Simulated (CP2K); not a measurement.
# Methylboronic acid: bond lengths and angles

Methylboronic acid (CH₅BO₂), its geometry optimised with PBE in CP2K. Hydrogen atoms carry no label.

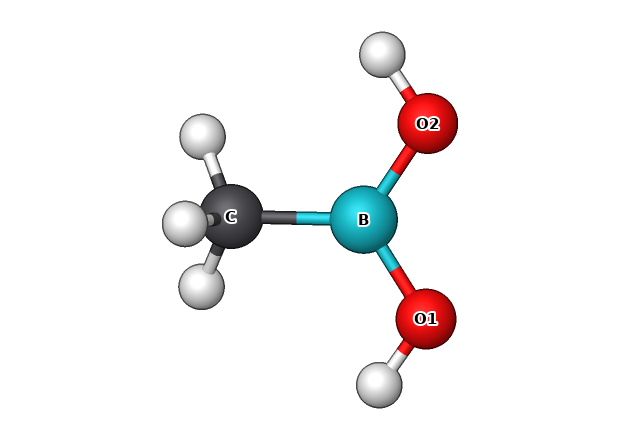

All atoms other than hydrogen lie in one plane, to within 0.01 Å. Among the bonds without hydrogen the shortest is a B–O bond with 1.380 Å, the longest a C–B bond with 1.582 Å.

| bond | length (Å) |
| --- | --- |
| C–B | 1.582 |
| B–O1 | 1.380 |
| B–O2 | 1.380 |

```
  angle  degrees
 C–B–O1    123.2
 C–B–O2    123.2
O1–B–O2    113.5
```

The run (CP2K, relaxation, PBE, CH5BO2, 9 atoms, basis TZV2P-MOLOPT) took 3 min on 2 threads of Arm Neoverse V2, shared host.
